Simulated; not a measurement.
## Molecular dynamics of C2H10BN (part 1 of 3)

The run: molecular dynamics of C2H10BN. Method and program: RHF/def2-SVP.

It belongs to a series of runs on one base structure; here: dynamics from the highest image of the converged band. Figures and captions count atoms from 1; the log counts them from 0 in places.

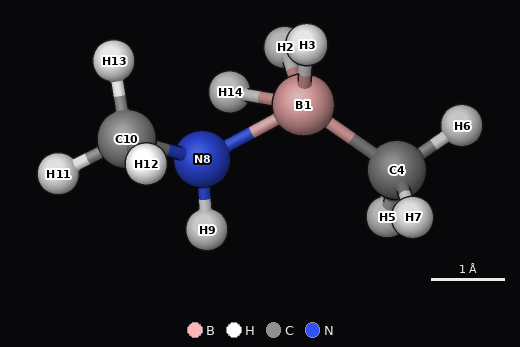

**Figure 1.** The input geometry (ball-and-stick view, seen at a tilt; atoms are numbered from 1 in the order of the input).

### The input
```yaml
crystal:
  periodic: [false, false, false]
  atoms:
    - { symbol: B, position_ang: [-0.235747, -0.243587, 0.381681] }
    - { symbol: H, position_ang: [-0.903366, 0.311671, 1.503375] }
    - { symbol: H, position_ang: [0.808084, 0.361789, 0.373374] }
    - { symbol: C, position_ang: [-1.237328, -0.127567, -0.858711] }
    - { symbol: H, position_ang: [-2.189004, -0.642023, -0.692544] }
    - { symbol: H, position_ang: [-1.46318, 0.91259, -1.104611] }
    - { symbol: H, position_ang: [-0.772817, -0.575625, -1.744039] }
    - { symbol: "N", position_ang: [-0.109397, -1.679403, 1.02946] }
    - { symbol: H, position_ang: [-0.68871, -2.375715, 0.600299] }
    - { symbol: C, position_ang: [1.173667, -2.17935, 1.471933] }
    - { symbol: H, position_ang: [1.056314, -3.107182, 2.034314] }
    - { symbol: H, position_ang: [1.860061, -2.363719, 0.639347] }
    - { symbol: H, position_ang: [1.646128, -1.450855, 2.130724] }
    - { symbol: H, position_ang: [-0.723007, -0.648225, 1.655396] }
basis:
  gaussian: { orbitals: def2-SVP }
hamiltonian:
  xc: hf
md:
  timestep: 0.5
  n_steps: 200
  ensemble: nve
  temperature: 300.0
  initial_velocities: maxwell_boltzmann
  seed: 9091
```

Machine: 2 threads of Arm Neoverse V2, 24 GiB of memory available, shared host.

Run as:
```bash
dft run input.yaml --threads 2 --pin off --max-ram 3072MiB --backend cpu --events-out ev --progress --plain --runs-dir out
```

### The program's output
```
Engine: dft, aarch64-unknown-linux-gnu
Functional definition: HF
  exchange = exact_x
  correlation = 0
1206 factors; integrals over basis functions are off by at most 3.6e-4 eV
mean field evaluation 1: about -4364.2844 eV, gradient 3.3e1 eV
mean field evaluation 2: about -4364.4372 eV, gradient 3.3e1 eV
mean field evaluation 4: about -4367.3662 eV, gradient 3.8e0 eV
mean field evaluation 8: about -4367.4103 eV, gradient 1.0e-4 eV
mean field -4367.41030729 eV, -160.4993684560 hartree, gradient 1.6e-5 eV, S^2 0.000000; 0 other end points of the search recorded, 0 dependent functions left out
the calculation of the forces begins
reference -4367.41030729 eV, -160.4993684560 hartree; 17, 17 occupied and 89, 89 virtual orbitals, 1206 factors
md step     0: t =     0.00 fs  T =   300.0 K  F+E_penalty+E_count = -4367.41030729 eV  E_kin = 0.465336 eV  conserved = -4366.94497130 eV  (32 SCF iters)
these checks for a lower state are left out or cut short: starts, cluster_reference, orbital_swaps, neighbouring_geometries, increment
1206 factors; integrals over basis functions are off by at most 3.5e-4 eV
mean field evaluation 16: about -4367.3938 eV, gradient 4.1e-3 eV
mean field -4367.39378134 eV, -160.4987611383 hartree, gradient 4.1e-5 eV, S^2 0.000000; 0 other end points of the search recorded, 0 dependent functions left out
the calculation of the forces begins
reference -4367.39378134 eV, -160.4987611383 hartree; 17, 17 occupied and 89, 89 virtual orbitals, 1206 factors
md step     1: t =     0.50 fs  T =   289.5 K  F+E_penalty+E_count = -4367.39378134 eV  E_kin = 0.449059 eV  conserved = -4366.94472264 eV  (32 SCF iters)
[... from here on the SCF iterations and repeated set-up lines of each step are left out, up to the last step ...]
md step     2: t =     1.00 fs  T =   260.9 K  F+E_penalty+E_count = -4367.34865207 eV  E_kin = 0.404737 eV  conserved = -4366.94391490 eV  (32 SCF iters)
md step     3: t =     1.50 fs  T =   222.4 K  F+E_penalty+E_count = -4367.28773663 eV  E_kin = 0.344901 eV  conserved = -4366.94283604 eV  (32 SCF iters)
md step     4: t =     2.00 fs  T =   184.4 K  F+E_penalty+E_count = -4367.22795100 eV  E_kin = 0.286045 eV  conserved = -4366.94190584 eV  (32 SCF iters)
md step     5: t =     2.50 fs  T =   156.3 K  F+E_penalty+E_count = -4367.18386510 eV  E_kin = 0.242410 eV  conserved = -4366.94145524 eV  (26 SCF iters)
md step     6: t =     3.00 fs  T =   142.6 K  F+E_penalty+E_count = -4367.16265695 eV  E_kin = 0.221116 eV  conserved = -4366.94154140 eV  (27 SCF iters)
md step     7: t =     3.50 fs  T =   142.6 K  F+E_penalty+E_count = -4367.16317829 eV  E_kin = 0.221223 eV  conserved = -4366.94195551 eV  (32 SCF iters)
md step     8: t =     4.00 fs  T =   152.6 K  F+E_penalty+E_count = -4367.17904715 eV  E_kin = 0.236650 eV  conserved = -4366.94239681 eV  (32 SCF iters)
md step     9: t =     4.50 fs  T =   168.0 K  F+E_penalty+E_count = -4367.20326408 eV  E_kin = 0.260625 eV  conserved = -4366.94263927 eV  (31 SCF iters)
md step    10: t =     5.00 fs  T =   186.5 K  F+E_penalty+E_count = -4367.23183365 eV  E_kin = 0.289250 eV  conserved = -4366.94258330 eV  (32 SCF iters)
md step    11: t =     5.50 fs  T =   208.4 K  F+E_penalty+E_count = -4367.26547892 eV  E_kin = 0.323255 eV  conserved = -4366.94222404 eV  (31 SCF iters)
md step    12: t =     6.00 fs  T =   237.4 K  F+E_penalty+E_count = -4367.30981168 eV  E_kin = 0.368192 eV  conserved = -4366.94161957 eV  (31 SCF iters)
md step    13: t =     6.50 fs  T =   279.5 K  F+E_penalty+E_count = -4367.37441629 eV  E_kin = 0.433512 eV  conserved = -4366.94090450 eV  (31 SCF iters)
md step    14: t =     7.00 fs  T =   341.9 K  F+E_penalty+E_count = -4367.47072090 eV  E_kin = 0.530389 eV  conserved = -4366.94033210 eV  (31 SCF iters)
md step    15: t =     7.50 fs  T =   430.6 K  F+E_penalty+E_count = -4367.60817157 eV  E_kin = 0.667892 eV  conserved = -4366.94027984 eV  (31 SCF iters)
md step    16: t =     8.00 fs  T =   546.4 K  F+E_penalty+E_count = -4367.78874732 eV  E_kin = 0.847602 eV  conserved = -4366.94114501 eV  (31 SCF iters)
md step    17: t =     8.50 fs  T =   682.3 K  F+E_penalty+E_count = -4368.00142962 eV  E_kin = 1.058358 eV  conserved = -4366.94307117 eV  (30 SCF iters)
md step    18: t =     9.00 fs  T =   822.0 K  F+E_penalty+E_count = -4368.22056006 eV  E_kin = 1.275014 eV  conserved = -4366.94554588 eV  (31 SCF iters)
md step    19: t =     9.50 fs  T =   945.3 K  F+E_penalty+E_count = -4368.41354193 eV  E_kin = 1.466337 eV  conserved = -4366.94720507 eV  (31 SCF iters)
md step    20: t =    10.00 fs  T =  1040.0 K  F+E_penalty+E_count = -4368.55980266 eV  E_kin = 1.613201 eV  conserved = -4366.94660136 eV  (34 SCF iters)
md step    21: t =    10.50 fs  T =  1112.1 K  F+E_penalty+E_count = -4368.66924602 eV  E_kin = 1.725031 eV  conserved = -4366.94421466 eV  (31 SCF iters)
md step    22: t =    11.00 fs  T =  1180.3 K  F+E_penalty+E_count = -4368.77390383 eV  E_kin = 1.830734 eV  conserved = -4366.94316992 eV  (31 SCF iters)
md step    23: t =    11.50 fs  T =  1251.7 K  F+E_penalty+E_count = -4368.88711972 eV  E_kin = 1.941581 eV  conserved = -4366.94553852 eV  (30 SCF iters)
md step    24: t =    12.00 fs  T =  1308.2 K  F+E_penalty+E_count = -4368.97827472 eV  E_kin = 2.029162 eV  conserved = -4366.94911294 eV  (31 SCF iters)
md step    25: t =    12.50 fs  T =  1322.0 K  F+E_penalty+E_count = -4369.00123907 eV  E_kin = 2.050604 eV  conserved = -4366.95063548 eV  (31 SCF iters)
md step    26: t =    13.00 fs  T =  1281.4 K  F+E_penalty+E_count = -4368.93714254 eV  E_kin = 1.987608 eV  conserved = -4366.94953485 eV  (30 SCF iters)
md step    27: t =    13.50 fs  T =  1196.8 K  F+E_penalty+E_count = -4368.80348314 eV  E_kin = 1.856308 eV  conserved = -4366.94717519 eV  (31 SCF iters)
md step    28: t =    14.00 fs  T =  1090.4 K  F+E_penalty+E_count = -4368.63621028 eV  E_kin = 1.691336 eV  conserved = -4366.94487476 eV  (31 SCF iters)
md step    29: t =    14.50 fs  T =   984.8 K  F+E_penalty+E_count = -4368.47084510 eV  E_kin = 1.527618 eV  conserved = -4366.94322665 eV  (31 SCF iters)
md step    30: t =    15.00 fs  T =   896.8 K  F+E_penalty+E_count = -4368.33334085 eV  E_kin = 1.391052 eV  conserved = -4366.94228895 eV  (31 SCF iters)
md step    31: t =    15.50 fs  T =   836.1 K  F+E_penalty+E_count = -4368.23881633 eV  E_kin = 1.296926 eV  conserved = -4366.94189068 eV  (31 SCF iters)
md step    32: t =    16.00 fs  T =   807.2 K  F+E_penalty+E_count = -4368.19387489 eV  E_kin = 1.252040 eV  conserved = -4366.94183510 eV  (31 SCF iters)
md step    33: t =    16.50 fs  T =   810.6 K  F+E_penalty+E_count = -4368.19941702 eV  E_kin = 1.257391 eV  conserved = -4366.94202597 eV  (31 SCF iters)
md step    34: t =    17.00 fs  T =   844.2 K  F+E_penalty+E_count = -4368.25199785 eV  E_kin = 1.309452 eV  conserved = -4366.94254588 eV  (31 SCF iters)
md step    35: t =    17.50 fs  T =   901.9 K  F+E_penalty+E_count = -4368.34259375 eV  E_kin = 1.398922 eV  conserved = -4366.94367149 eV  (30 SCF iters)
md step    36: t =    18.00 fs  T =   971.5 K  F+E_penalty+E_count = -4368.45271559 eV  E_kin = 1.506947 eV  conserved = -4366.94576848 eV  (31 SCF iters)
md step    37: t =    18.50 fs  T =  1032.1 K  F+E_penalty+E_count = -4368.54981274 eV  E_kin = 1.600875 eV  conserved = -4366.94893726 eV  (31 SCF iters)
md step    38: t =    19.00 fs  T =  1054.4 K  F+E_penalty+E_count = -4368.58779794 eV  E_kin = 1.635560 eV  conserved = -4366.95223824 eV  (30 SCF iters)
md step    39: t =    19.50 fs  T =  1012.9 K  F+E_penalty+E_count = -4368.52404738 eV  E_kin = 1.571182 eV  conserved = -4366.95286556 eV  (31 SCF iters)
md step    40: t =    20.00 fs  T =   911.7 K  F+E_penalty+E_count = -4368.36171865 eV  E_kin = 1.414129 eV  conserved = -4366.94758998 eV  (30 SCF iters)
md step    41: t =    20.50 fs  T =   806.4 K  F+E_penalty+E_count = -4368.18976092 eV  E_kin = 1.250894 eV  conserved = -4366.93886717 eV  (30 SCF iters)
md step    42: t =    21.00 fs  T =   774.2 K  F+E_penalty+E_count = -4368.13752200 eV  E_kin = 1.200915 eV  conserved = -4366.93660719 eV  (31 SCF iters)
md step    43: t =    21.50 fs  T =   834.1 K  F+E_penalty+E_count = -4368.23770420 eV  E_kin = 1.293725 eV  conserved = -4366.94397939 eV  (34 SCF iters)
md step    44: t =    22.00 fs  T =   923.8 K  F+E_penalty+E_count = -4368.38468507 eV  E_kin = 1.432989 eV  conserved = -4366.95169645 eV  (30 SCF iters)
md step    45: t =    22.50 fs  T =   970.2 K  F+E_penalty+E_count = -4368.45814426 eV  E_kin = 1.504867 eV  conserved = -4366.95327681 eV  (31 SCF iters)
md step    46: t =    23.00 fs  T =   948.1 K  F+E_penalty+E_count = -4368.42108350 eV  E_kin = 1.470616 eV  conserved = -4366.95046709 eV  (31 SCF iters)
md step    47: t =    23.50 fs  T =   875.8 K  F+E_penalty+E_count = -4368.30523785 eV  E_kin = 1.358405 eV  conserved = -4366.94683269 eV  (31 SCF iters)
md step    48: t =    24.00 fs  T =   784.5 K  F+E_penalty+E_count = -4368.16095992 eV  E_kin = 1.216823 eV  conserved = -4366.94413730 eV  (30 SCF iters)
md step    49: t =    24.50 fs  T =   699.9 K  F+E_penalty+E_count = -4368.02831823 eV  E_kin = 1.085703 eV  conserved = -4366.94261528 eV  (31 SCF iters)
md step    50: t =    25.00 fs  T =   637.6 K  F+E_penalty+E_count = -4367.93093602 eV  E_kin = 0.988996 eV  conserved = -4366.94193970 eV  (31 SCF iters)
md step    51: t =    25.50 fs  T =   604.6 K  F+E_penalty+E_count = -4367.87953467 eV  E_kin = 0.937771 eV  conserved = -4366.94176392 eV  (31 SCF iters)
md step    52: t =    26.00 fs  T =   602.6 K  F+E_penalty+E_count = -4367.87667863 eV  E_kin = 0.934762 eV  conserved = -4366.94191700 eV  (31 SCF iters)
md step    53: t =    26.50 fs  T =   629.8 K  F+E_penalty+E_count = -4367.91929693 eV  E_kin = 0.976838 eV  conserved = -4366.94245933 eV  (31 SCF iters)
md step    54: t =    27.00 fs  T =   679.7 K  F+E_penalty+E_count = -4367.99793170 eV  E_kin = 1.054255 eV  conserved = -4366.94367623 eV  (31 SCF iters)
md step    55: t =    27.50 fs  T =   739.4 K  F+E_penalty+E_count = -4368.09290070 eV  E_kin = 1.146961 eV  conserved = -4366.94594004 eV  (31 SCF iters)
md step    56: t =    28.00 fs  T =   787.0 K  F+E_penalty+E_count = -4368.16986980 eV  E_kin = 1.220655 eV  conserved = -4366.94921524 eV  (31 SCF iters)
md step    57: t =    28.50 fs  T =   793.3 K  F+E_penalty+E_count = -4368.18263037 eV  E_kin = 1.230546 eV  conserved = -4366.95208467 eV  (31 SCF iters)
md step    58: t =    29.00 fs  T =   738.3 K  F+E_penalty+E_count = -4368.09652502 eV  E_kin = 1.145243 eV  conserved = -4366.95128202 eV  (31 SCF iters)
md step    59: t =    29.50 fs  T =   638.1 K  F+E_penalty+E_count = -4367.93454979 eV  E_kin = 0.989744 eV  conserved = -4366.94480561 eV  (31 SCF iters)
md step    60: t =    30.00 fs  T =   553.9 K  F+E_penalty+E_count = -4367.79715272 eV  E_kin = 0.859094 eV  conserved = -4366.93805839 eV  (31 SCF iters)
md step    61: t =    30.50 fs  T =   542.1 K  F+E_penalty+E_count = -4367.78056703 eV  E_kin = 0.840822 eV  conserved = -4366.93974505 eV  (31 SCF iters)
md step    62: t =    31.00 fs  T =   588.9 K  F+E_penalty+E_count = -4367.86107065 eV  E_kin = 0.913459 eV  conserved = -4366.94761139 eV  (31 SCF iters)
md step    63: t =    31.50 fs  T =   626.2 K  F+E_penalty+E_count = -4367.92374851 eV  E_kin = 0.971368 eV  conserved = -4366.95238028 eV  (31 SCF iters)
md step    64: t =    32.00 fs  T =   604.7 K  F+E_penalty+E_count = -4367.88920889 eV  E_kin = 0.937924 eV  conserved = -4366.95128447 eV  (31 SCF iters)
md step    65: t =    32.50 fs  T =   525.4 K  F+E_penalty+E_count = -4367.76223985 eV  E_kin = 0.814916 eV  conserved = -4366.94732361 eV  (35 SCF iters)
md step    66: t =    33.00 fs  T =   420.4 K  F+E_penalty+E_count = -4367.59551628 eV  E_kin = 0.652066 eV  conserved = -4366.94344981 eV  (31 SCF iters)
md step    67: t =    33.50 fs  T =   325.4 K  F+E_penalty+E_count = -4367.44565966 eV  E_kin = 0.504799 eV  conserved = -4366.94086100 eV  (33 SCF iters)
md step    68: t =    34.00 fs  T =   266.1 K  F+E_penalty+E_count = -4367.35243564 eV  E_kin = 0.412784 eV  conserved = -4366.93965173 eV  (34 SCF iters)
md step    69: t =    34.50 fs  T =   255.0 K  F+E_penalty+E_count = -4367.33514836 eV  E_kin = 0.395603 eV  conserved = -4366.93954547 eV  (33 SCF iters)
md step    70: t =    35.00 fs  T =   293.7 K  F+E_penalty+E_count = -4367.39579556 eV  E_kin = 0.455540 eV  conserved = -4366.94025599 eV  (33 SCF iters)
md step    71: t =    35.50 fs  T =   374.9 K  F+E_penalty+E_count = -4367.52316535 eV  E_kin = 0.581548 eV  conserved = -4366.94161761 eV  (32 SCF iters)
md step    72: t =    36.00 fs  T =   484.8 K  F+E_penalty+E_count = -4367.69557137 eV  E_kin = 0.751965 eV  conserved = -4366.94360669 eV  (32 SCF iters)
md step    73: t =    36.50 fs  T =   603.2 K  F+E_penalty+E_count = -4367.88183502 eV  E_kin = 0.935605 eV  conserved = -4366.94622992 eV  (31 SCF iters)
md step    74: t =    37.00 fs  T =   704.8 K  F+E_penalty+E_count = -4368.04239388 eV  E_kin = 1.093279 eV  conserved = -4366.94911481 eV  (31 SCF iters)
md step    75: t =    37.50 fs  T =   764.6 K  F+E_penalty+E_count = -4368.13674158 eV  E_kin = 1.185947 eV  conserved = -4366.95079432 eV  (31 SCF iters)
md step    76: t =    38.00 fs  T =   772.1 K  F+E_penalty+E_count = -4368.14634571 eV  E_kin = 1.197561 eV  conserved = -4366.94878512 eV  (31 SCF iters)
md step    77: t =    38.50 fs  T =   751.1 K  F+E_penalty+E_count = -4368.10785049 eV  E_kin = 1.165110 eV  conserved = -4366.94274037 eV  (31 SCF iters)
md step    78: t =    39.00 fs  T =   755.9 K  F+E_penalty+E_count = -4368.11071468 eV  E_kin = 1.172427 eV  conserved = -4366.93828759 eV  (31 SCF iters)
md step    79: t =    39.50 fs  T =   822.3 K  F+E_penalty+E_count = -4368.21680071 eV  E_kin = 1.275503 eV  conserved = -4366.94129764 eV  (31 SCF iters)
md step    80: t =    40.00 fs  T =   925.7 K  F+E_penalty+E_count = -4368.38406168 eV  E_kin = 1.435813 eV  conserved = -4366.94824832 eV  (30 SCF iters)
md step    81: t =    40.50 fs  T =  1005.9 K  F+E_penalty+E_count = -4368.51229553 eV  E_kin = 1.560252 eV  conserved = -4366.95204359 eV  (31 SCF iters)
md step    82: t =    41.00 fs  T =  1024.5 K  F+E_penalty+E_count = -4368.54039481 eV  E_kin = 1.589173 eV  conserved = -4366.95122173 eV  (31 SCF iters)
md step    83: t =    41.50 fs  T =   983.5 K  F+E_penalty+E_count = -4368.47376229 eV  E_kin = 1.525556 eV  conserved = -4366.94820674 eV  (31 SCF iters)
md step    84: t =    42.00 fs  T =   908.2 K  F+E_penalty+E_count = -4368.35390705 eV  E_kin = 1.408778 eV  conserved = -4366.94512930 eV  (31 SCF iters)
md step    85: t =    42.50 fs  T =   827.7 K  F+E_penalty+E_count = -4368.22671426 eV  E_kin = 1.283873 eV  conserved = -4366.94284102 eV  (31 SCF iters)
md step    86: t =    43.00 fs  T =   764.8 K  F+E_penalty+E_count = -4368.12779678 eV  E_kin = 1.186334 eV  conserved = -4366.94146265 eV  (31 SCF iters)
md step    87: t =    43.50 fs  T =   733.9 K  F+E_penalty+E_count = -4368.07919203 eV  E_kin = 1.138298 eV  conserved = -4366.94089435 eV  (31 SCF iters)
md step    88: t =    44.00 fs  T =   740.8 K  F+E_penalty+E_count = -4368.09008781 eV  E_kin = 1.149038 eV  conserved = -4366.94104944 eV  (35 SCF iters)
md step    89: t =    44.50 fs  T =   783.9 K  F+E_penalty+E_count = -4368.15783675 eV  E_kin = 1.215890 eV  conserved = -4366.94194704 eV  (31 SCF iters)
md step    90: t =    45.00 fs  T =   853.6 K  F+E_penalty+E_count = -4368.26774420 eV  E_kin = 1.324013 eV  conserved = -4366.94373155 eV  (31 SCF iters)
md step    91: t =    45.50 fs  T =   931.5 K  F+E_penalty+E_count = -4368.39147639 eV  E_kin = 1.444924 eV  conserved = -4366.94655285 eV  (31 SCF iters)
md step    92: t =    46.00 fs  T =   990.3 K  F+E_penalty+E_count = -4368.48626592 eV  E_kin = 1.536137 eV  conserved = -4366.95012937 eV  (31 SCF iters)
md step    93: t =    46.50 fs  T =   998.6 K  F+E_penalty+E_count = -4368.50179484 eV  E_kin = 1.548904 eV  conserved = -4366.95289087 eV  (31 SCF iters)
md step    94: t =    47.00 fs  T =   937.9 K  F+E_penalty+E_count = -4368.40641936 eV  E_kin = 1.454842 eV  conserved = -4366.95157691 eV  (31 SCF iters)
md step    95: t =    47.50 fs  T =   831.2 K  F+E_penalty+E_count = -4368.23359905 eV  E_kin = 1.289367 eV  conserved = -4366.94423182 eV  (31 SCF iters)
md step    96: t =    48.00 fs  T =   750.1 K  F+E_penalty+E_count = -4368.10003012 eV  E_kin = 1.163509 eV  conserved = -4366.93652064 eV  (31 SCF iters)
md step    97: t =    48.50 fs  T =   760.4 K  F+E_penalty+E_count = -4368.11750201 eV  E_kin = 1.179442 eV  conserved = -4366.93805972 eV  (31 SCF iters)
md step    98: t =    49.00 fs  T =   849.0 K  F+E_penalty+E_count = -4368.26396754 eV  E_kin = 1.316951 eV  conserved = -4366.94701659 eV  (31 SCF iters)
md step    99: t =    49.50 fs  T =   937.9 K  F+E_penalty+E_count = -4368.40803793 eV  E_kin = 1.454784 eV  conserved = -4366.95325361 eV  (31 SCF iters)
md step   100: t =    50.00 fs  T =   963.5 K  F+E_penalty+E_count = -4368.44779812 eV  E_kin = 1.494547 eV  conserved = -4366.95325135 eV  (31 SCF iters)
md step   101: t =    50.50 fs  T =   915.9 K  F+E_penalty+E_count = -4368.37048792 eV  E_kin = 1.420610 eV  conserved = -4366.94987767 eV  (31 SCF iters)
md step   102: t =    51.00 fs  T =   820.5 K  F+E_penalty+E_count = -4368.21883989 eV  E_kin = 1.272715 eV  conserved = -4366.94612497 eV  (31 SCF iters)
md step   103: t =    51.50 fs  T =   711.5 K  F+E_penalty+E_count = -4368.04683925 eV  E_kin = 1.103593 eV  conserved = -4366.94324659 eV  (31 SCF iters)
md step   104: t =    52.00 fs  T =   616.8 K  F+E_penalty+E_count = -4367.89816446 eV  E_kin = 0.956710 eV  conserved = -4366.94145441 eV  (31 SCF iters)
md step   105: t =    52.50 fs  T =   554.6 K  F+E_penalty+E_count = -4367.80087398 eV  E_kin = 0.860249 eV  conserved = -4366.94062516 eV  (31 SCF iters)
md step   106: t =    53.00 fs  T =   533.6 K  F+E_penalty+E_count = -4367.76825264 eV  E_kin = 0.827682 eV  conserved = -4366.94057022 eV  (31 SCF iters)
md step   107: t =    53.50 fs  T =   554.6 K  F+E_penalty+E_count = -4367.80129685 eV  E_kin = 0.860188 eV  conserved = -4366.94110932 eV  (32 SCF iters)
md step   108: t =    54.00 fs  T =   611.9 K  F+E_penalty+E_count = -4367.89134033 eV  E_kin = 0.949203 eV  conserved = -4366.94213703 eV  (31 SCF iters)
md step   109: t =    54.50 fs  T =   695.0 K  F+E_penalty+E_count = -4368.02170523 eV  E_kin = 1.078005 eV  conserved = -4366.94370046 eV  (31 SCF iters)
```

Run time: the run behind this (14 atoms in its input) needed 3.5 min (wall time) on 2 threads of Arm Neoverse V2. The machine was shared with other jobs. The program was a development build.
